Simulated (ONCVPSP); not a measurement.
# Ga: generating and testing an ONCV potential

Do these settings give a usable potential? It is generated, then checked for transferability, scattering, ghosts and hardness.

The numbers are computed with ONCVPSP 4.0.1.1 (patched build) (PBEsol, scalar-relativistic, spin-unpolarised reference atom).

### 1 Starting point

The settings as typed:

| Item | Value |
| --- | --- |
| element | gallium (Ga, Z = 31) |
| type | optimised norm-conserving Vanderbilt (ONCV) |
| frozen core | [Ne] |
| valence charge | 21 |
| reference configuration | 3s2 3p6 3d10 4s2 4p1 |
| partial waves | 3s+4s: rc 1.15 bohr, ncon 4, nbas 8, qcut 13.4 1/bohr, 2 projectors; 3p+4p: rc 1.05 bohr, ncon 4, nbas 8, qcut 16 1/bohr, 2 projectors; 3d: rc 1.00 bohr, ncon 3, nbas 8, qcut 15.6 1/bohr, 2 projectors, debl 0.6 Ha |
| local potential | polynomial inside 0.85 bohr (lpopt 5, dvloc0 6 Ha) |
| core correction | Teter function, fcfact 1.75, rcfact 1.55 |

The nodes and maxima of the atom's own shells, from an earlier all-electron run, set the scale for the radii.

All-electron outer shells of the reference configuration (PBEsol, scalar-relativistic, ld1.x):

| shell | level (eV) | outermost node (bohr) | outermost maximum (bohr) |
| --- | --- | --- | --- |
| 2s | -1261.21 | 0.07 | 0.18 |
| 2p | -1098.23 | – | 0.15 |
| 3s | -147.78 | 0.27 | 0.56 |
| 3p | -98.68 | 0.24 | 0.56 |
| 3d | -19.16 | – | 0.53 |
| 4s | -8.96 | 0.81 | 1.90 |
| 4p | -2.57 | 0.87 | 2.53 |

### 2 Generation

Input file Ga.dat:

```
# ATOM AND REFERENCE CONFIGURATION
# atsym  z   nc   nv     iexc    psfile
  Ga 31.00    3    5  -116133      upf
#
#   n    l    f
    1    0    2.00
    2    0    2.00
    2    1    6.00
    3    0    2.00
    3    1    6.00
    3    2   10.00
    4    0    2.00
    4    1    1.00
#
# PSEUDOPOTENTIAL AND OPTIMIZATION
# lmax
    2
#
#   l,   rc,      ep,       ncon, nbas, qcut
    0    1.15    0.00    4    8   13.40
    1    1.05    0.00    4    8   16.00
    2    1.00    0.00    3    8   15.60
#
# LOCAL POTENTIAL
# lloc, lpopt,  rc(5),   dvloc0
    4    5    0.85    6.00
#
# VANDERBILT-KLEINMAN-BYLANDER PROJECTORs
# l, nproj, debl
    0    2    0.80
    1    2    2.40
    2    2    0.60
#
# MODEL CORE CHARGE
# icmod, fcfact, rcfact
    3    1.75    1.55
#
# LOG DERIVATIVE ANALYSIS
# epsh1, epsh2, depsh
   -7.00    5.00    0.04
#
# OUTPUT GRID
# rlmax, drl
    6.00    0.01
#
# TEST CONFIGURATIONS
# ncnf
    4
# nvcnf
#   n    l    f
    5
    3    0    2.00
    3    1    6.00
    3    2   10.00
    4    0    2.00
    4    1    0.00
#
    5
    3    0    2.00
    3    1    6.00
    3    2   10.00
    4    0    1.00
    4    1    0.00
#
    5
    3    0    2.00
    3    1    6.00
    3    2   10.00
    4    0    0.00
    4    1    0.00
#
    5
    3    0    2.00
    3    1    6.00
    3    2   10.00
    4    0    0.00
    4    1    3.00
#
```

Launch:

```sh
$ oncvpsp.x < Ga.dat > Ga.out
```

Output in Ga.out (without the consistency checks and plot data):

```text
ONCVPSP  (Optimized Norm-Conservinng Vanderbilt PSeudopotential)
scalar-relativistic version 4.0.1.1, modified

#   n    l    f        energy (Ha)
    1    0    2.00    -3.7561965E+02
    2    0    2.00    -4.6348649E+01
    2    1    6.00    -4.0359209E+01
    3    0    2.00    -5.4307204E+00
    3    1    6.00    -3.6264969E+00
    3    2   10.00    -7.0419174E-01
    4    0    2.00    -3.2937413E-01
    4    1    1.00    -9.4479440E-02

Reference configufation results
  iterations    32
  all-electron total energy (Ha)   -1.94245904D+03

Begin loop to  construct optimized pseudo wave functions
and semi-local pseudopoentials for all angular momenta

Calculating optimized projector #   1

 for l=   0

    Fraction of norm inside rc  0.962505
    Optimizing pswf for qcut=  13.40 a_B^-1,  ecut=  89.76 Ha
    Residual kinetic energy error=  2.51D-08 Ha

    Energy error per electron        Cutoff
         Ha          eV             Ha
         0.01000     0.27211       37.10
         0.00100     0.02721       50.98
         0.00010     0.00272       61.78
         0.00001     0.00027       70.43

Calculating optimized projector #   2

 for l=   0

    Fraction of norm inside rc  0.054512
    Optimizing pswf for qcut=  13.40 a_B^-1,  ecut=  89.76 Ha
    Residual kinetic energy error=  1.65D-08 Ha

    Energy error per electron        Cutoff
         Ha          eV             Ha
         0.01000     0.27211       19.28
         0.00100     0.02721       44.58
         0.00010     0.00272       58.36
         0.00001     0.00027       68.97

Calculating optimized projector #   1

 for l=   1

    Fraction of norm inside rc  0.901446
    Optimizing pswf for qcut=  16.02 a_B^-1,  ecut= 128.31 Ha
    Residual kinetic energy error=  1.20D-08 Ha

    Energy error per electron        Cutoff
         Ha          eV             Ha
         0.01000     0.27211       46.65
         0.00100     0.02721       60.43
         0.00010     0.00272       73.63
         0.00001     0.00027       85.84

Calculating optimized projector #   2

 for l=   1

    Fraction of norm inside rc  0.016538
    Optimizing pswf for qcut=  16.02 a_B^-1,  ecut= 128.31 Ha
    Residual kinetic energy error=  2.56D-10 Ha

    Energy error per electron        Cutoff
         Ha          eV             Ha
         0.01000     0.27211       27.35
         0.00100     0.02721       41.49
         0.00010     0.00272       54.77
         0.00001     0.00027       66.19

WARNING wellstate: negative energy specified for n= 4 l=  2
WARNING scattering state with energy  0.25000000
WARNING will be used for the first projector

   Wellstate for l =  2  n =  4
     eigenvalue =   0.2500
     asymptotic potential =   0.7500
     half-point radius =  6.8307

Calculating optimized projector #   1

 for l=   2

    Fraction of norm inside rc  0.741155
    Optimizing pswf for qcut=  15.59 a_B^-1,  ecut= 121.56 Ha
    Residual kinetic energy error=  2.61D-06 Ha

    Energy error per electron        Cutoff
         Ha          eV             Ha
         0.01000     0.27211       81.56
         0.00100     0.02721       95.64
         0.00010     0.00272      106.61
         0.00001     0.00027      115.65

Calculating optimized projector #   2

 for l=   2

    Fraction of norm inside rc  0.020232
    Optimizing pswf for qcut=  15.59 a_B^-1,  ecut= 121.56 Ha
    Residual kinetic energy error=  1.48D-07 Ha

    Energy error per electron        Cutoff
         Ha          eV             Ha
         0.01000     0.27211       56.29
         0.00100     0.02721       76.73
         0.00010     0.00272       92.59
         0.00001     0.00027      104.94

Construct Vanderbilt / Kleinmman-Bylander projectors

B matrix Hermiticity error, ll=   0
   1   2    7.5827E-04

  Orthonormal projector coefficients  1.1348E+01 -2.2799E-01

B matrix Hermiticity error, ll=   1
   1   2    3.2449E-04

  Orthonormal projector coefficients -3.9081E+00  2.9504E+00

B matrix Hermiticity error, ll=   2
   1   2    6.9982E-05

  Orthonormal projector coefficients -2.0071E+01 -5.6473E+00

Model core correction analysis
  based on d2Exc/dn_idn_j

d2excae - all-electron derivatives

   -4.425383D-02   -4.147870D-02   -3.241820D-02   -2.260987D-03
   -8.957859D-04
   -4.147883D-02   -4.022427D-02   -3.200092D-02   -2.684388D-03
   -1.029348D-03
   -3.241849D-02   -3.200109D-02   -3.043060D-02   -6.147932D-03
   -2.484510D-03
   -2.260935D-03   -2.684272D-03   -6.147153D-03   -3.283828D-02
   -2.472083D-02
   -8.957929D-04   -1.029343D-03   -2.484224D-03   -2.471605D-02
   -2.958694D-02

d2excps - pseudofunction derivatives with no core correction

   -5.056515D-02   -4.349670D-02   -3.546994D-02   -2.869925D-03
   -1.035118D-03
   -4.349756D-02   -4.169420D-02   -3.560800D-02   -2.866689D-03
   -1.101694D-03
   -3.547031D-02   -3.560812D-02   -3.253000D-02   -6.231317D-03
   -2.560393D-03
   -2.870052D-03   -2.866576D-03   -6.230540D-03   -3.288439D-02
   -2.472738D-02
   -1.035156D-03   -1.101690D-03   -2.560109D-03   -2.472260D-02
   -2.959005D-02

rms 2nd derivative error    2.000820E-03

rmatch, rhocmatch    0.3196  108.2310

Teter function model core charge with specified parameters

d2excps - pseudofunction derivatives with core correction

   -4.226926D-02   -4.009862D-02   -3.388712D-02   -2.283449D-03
   -9.157618D-04
   -4.009863D-02   -3.930052D-02   -3.414340D-02   -2.633483D-03
   -1.020227D-03
   -3.388722D-02   -3.414349D-02   -3.144606D-02   -6.126998D-03
   -2.512095D-03
   -2.283385D-03   -2.633358D-03   -6.126218D-03   -3.284304D-02
   -2.471924D-02
   -9.157629D-04   -1.020219D-03   -2.511810D-03   -2.471446D-02
   -2.958730D-02

rms 2nd derivative error    9.620211E-04

Pseudoatom total energy -257.021806

Diagnostic tests using Vanderbilt-Kleinman-Bylander pseudopotentials
  1 or more projectors used as specified by nproj input data

   l    rcore       rmatch      e in        delta e   norm test  slope test

   0   1.1567361   1.1918571  -5.4307204  -0.0000011   1.0003551   1.0003269
   0   1.1567361   1.1918571  -0.3293741   0.0000077   1.0000411   1.0000380

   1   1.0511546   1.0830699  -3.6264969   0.0005359   1.0001267   1.0002546
   1   1.0511546   1.0830699  -0.0944794   0.0000222   1.0004108   1.0001458

   2   1.0020346   1.0324586  -0.7041917  -0.0000608   1.0001783   1.0001617
   2   1.0020346   1.0324586   0.2500000  -0.0000236   1.0003221   1.0003221

 Testing for bound ghosts
   n   l    E NL Schr. Eq   E Basis Diag.   E Cutoff

   1   0       -5.430722       -5.430719    197.64
   2   0       -0.329366       -0.188112    197.64

   2   1       -3.625961       -3.625927    274.89
   3   1       -0.094457        0.330802    274.89

   3   2       -0.704253       -0.697873    343.18

 Testing for highly-localized positive-energy ghosts
       l    <radius>/rc     E Basis Diag.   E Cutoff

Test configuration 0

   n   l     f        eae           eps        diff
   1   0  2.0000 -375.61965393
   2   0  2.0000  -46.34864928
   2   1  6.0000  -40.35920948
   3   0  2.0000   -5.43072042   -5.43072154   -1.12D-06
   3   1  6.0000   -3.62649692   -3.62596104    5.36D-04
   3   2 10.0000   -0.70419174   -0.70425257   -6.08D-05
   4   0  2.0000   -0.32937413   -0.32936641    7.72D-06
   4   1  1.0000   -0.09447944   -0.09445720    2.22D-05

    Total energies and differences
      AE_ref= -1.94245904D+03  AE_tst= -1.94245904D+03  dif=  0.00D+00
      PS_ref= -2.57021806D+02  PS_tst= -2.57021806D+02  dif= -4.55D-13
      PSP excitation error=  4.55D-13

Test configuration 1

   n   l     f        eae           eps        diff
   1   0  2.0000 -375.92733777
   2   0  2.0000  -46.65355864
   2   1  6.0000  -40.66447422
   3   0  2.0000   -5.73608184   -5.73598271    9.91D-05
   3   1  6.0000   -3.93199529   -3.93136710    6.28D-04
   3   2 10.0000   -1.00907077   -1.00916527   -9.45D-05
   4   0  2.0000   -0.60131681   -0.60128202    3.48D-05

    Total energies and differences
      AE_ref= -1.94245904D+03  AE_tst= -1.94225032D+03  dif=  2.09D-01
      PS_ref= -2.57021806D+02  PS_tst= -2.56813089D+02  dif=  2.09D-01
      PSP excitation error=  9.63D-06

Test configuration 2

   n   l     f        eae           eps        diff
   1   0  2.0000 -376.37605627
   2   0  2.0000  -47.09223196
   2   1  6.0000  -41.10399110
   3   0  2.0000   -6.17882276   -6.17887402   -5.13D-05
   3   1  6.0000   -4.37474556   -4.37408358    6.62D-04
   3   2 10.0000   -1.44746884   -1.44786306   -3.94D-04
   4   0  1.0000   -0.95668758   -0.95660732    8.03D-05

    Total energies and differences
      AE_ref= -1.94245904D+03  AE_tst= -1.94147356D+03  dif=  9.85D-01
      PS_ref= -2.57021806D+02  PS_tst= -2.56036306D+02  dif=  9.86D-01
      PSP excitation error= -1.85D-05

Test configuration 3

psatom: WARNING lschvkbb convergence error n,l,iter=   3   1   4
ea(ii),et,emin,emax -1.028405E-01 -1.131246E-01 -1.131246E-01 -1.131246E-01
run_config: WARNING for fully non-local PS atom, stg. 1
 WARNING no output for configuration 4

Test configuration 4

   n   l     f        eae           eps        diff
   1   0  2.0000 -375.75606837
   2   0  2.0000  -46.47847986
   2   1  6.0000  -40.48924072
   3   0  2.0000   -5.56664160   -5.56701922   -3.78D-04
   3   1  6.0000   -3.76227330   -3.76188228    3.91D-04
   3   2 10.0000   -0.83584372   -0.83624535   -4.02D-04
   4   1  3.0000   -0.14787032   -0.14784834    2.20D-05

    Total energies and differences
      AE_ref= -1.94245904D+03  AE_tst= -1.94196695D+03  dif=  4.92D-01
      PS_ref= -2.57021806D+02  PS_tst= -2.56529636D+02  dif=  4.92D-01
      PSP excitation error= -7.52D-05
```

Run time: 4.1 s. Hardware: 1 thread of Neoverse-V2, shared host.

The projector energies used in the d channel were -0.704, 0.250 Ha; the program set a typed value aside.

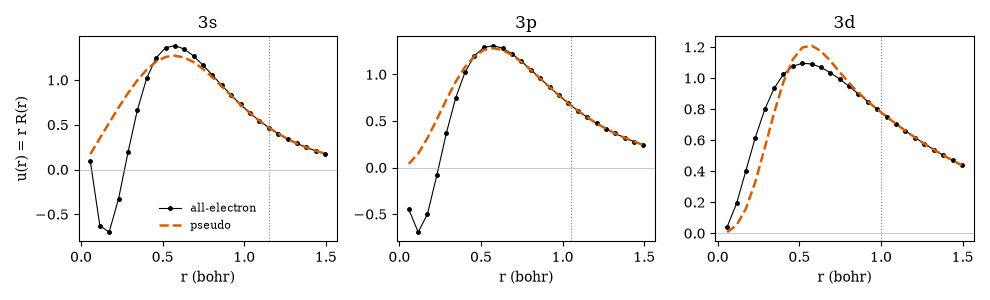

All-electron and pseudo partial waves (3s, 3p, 3d), with the matching radii dotted. The curves join 26 sampled radii, too few to resolve the innermost nodes.

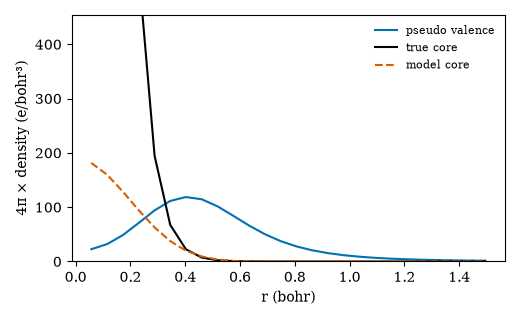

Valence density, true core and model core. The true core is left out near the nucleus, where the program caps it.

### 3 Transferability, from the output's test configurations

1 test gave no usable energy difference (3s2 3p6 3d10 4s0 4p0).

Excitation and ionisation energies from 3s2 3p6 3d10 4s2 4p1, with the error of the potential.

| valence configuration | charge | ΔE all-electron (eV) | error AE − PS (meV) |
| --- | --- | --- | --- |
| 3s2 3p6 3d10 4s2 4p0 | +1 | 5.680 | +0.3 |
| 3s2 3p6 3d10 4s1 4p0 | +2 | 26.816 | -0.5 |
| 3s2 3p6 3d10 4s0 4p3 | 0 | 13.391 | -2.0 |

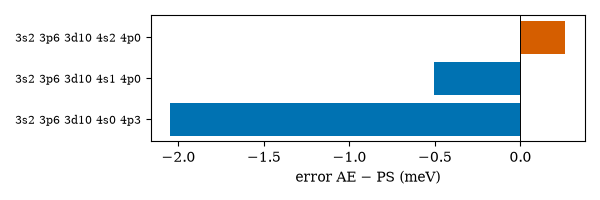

Error of the potential in each test configuration.

### 4 Does it scatter like the atom?

Taken from the files of the generation run. The phase is arctan(r·R′/R) of the radial function R, unwrapped, with energies in Ha. A pole is an energy at which the radial function vanishes at the test radius. The pseudo phase is shifted by a multiple of π to meet the all-electron one at the reference energy. Levels narrower than the energy grid can be missing from the poles. The last column is the largest difference on the grid between −0.5 and +0.5 Ha.

| channel | radius (bohr) | reference (Ha) | poles AE | poles PS | window around the reference with phases within 0.05 rad (Ha) | largest difference near zero (rad) |
| --- | --- | --- | --- | --- | --- | --- |
| s | 1.17 | -0.33 | -4.83 | -4.83 | the whole range | 0.000 |
| p | 1.06 | -0.09 | -2.36 | -2.36 | the whole range | 0.000 |
| d | 1.01 | -0.70 | 0.99 | 0.99 | the whole range | 0.000 |

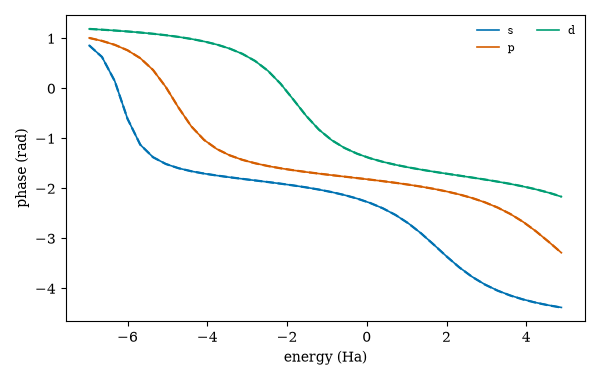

Phases by channel: all-electron solid, pseudo dashed.

### 5 Plane-wave cutoff and ghosts

From the same output: the cutoffs (Ha) at which the residual kinetic energy of the hardest occupied pseudo-wave falls to 1 and 0.1 mHa per electron are 96 Ha and 107 Ha.

The program's own ghost test: no bound ghost flagged; no localised positive-energy state flagged.

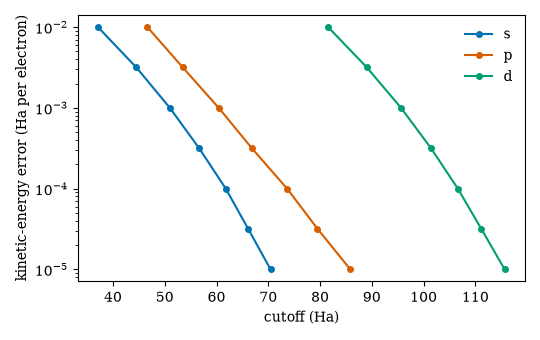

Convergence profile of the first projector's wave in each channel.

### 6 What came out

| quantity | value |
| --- | --- |
| cutoffs for 1 and 0.1 mHa per electron, occupied waves | 96 Ha and 107 Ha |
| bound ghosts | none found |
| GHOST(+) flags | none at low energy |
| largest miss of a reference level | 15 meV (3p) |
| largest test error (AE − PS) | -2.0 meV, for 3s2 3p6 3d10 4s0 4p3 (1 test unsolved) |
| largest phase difference near zero energy, channels read | 0.000 rad |
| rms error of d²Exc/dn², without and with the model core | 2.00 and 0.96 mHa |
| projector energies reset by the program | d: -0.704, 0.250 Ha |

In words: By total energies transferability is very good where solved: the largest error is 2.0 meV on 13.4 eV, for 3s2 3p6 3d10 4s0 4p3. Of the tests 1 gave no usable energy difference, which is a warning in itself. It counts as very hard, with 96 Ha needed at the looser tolerance. At the looser tolerance the 3d wave is the slowest; 3p needs 60 Ha. No bound ghost shows below the valence levels. Near zero energy the phases of the channels with partial waves agree within 0.001 rad. All of this concerns the isolated atom, not yet a solid.
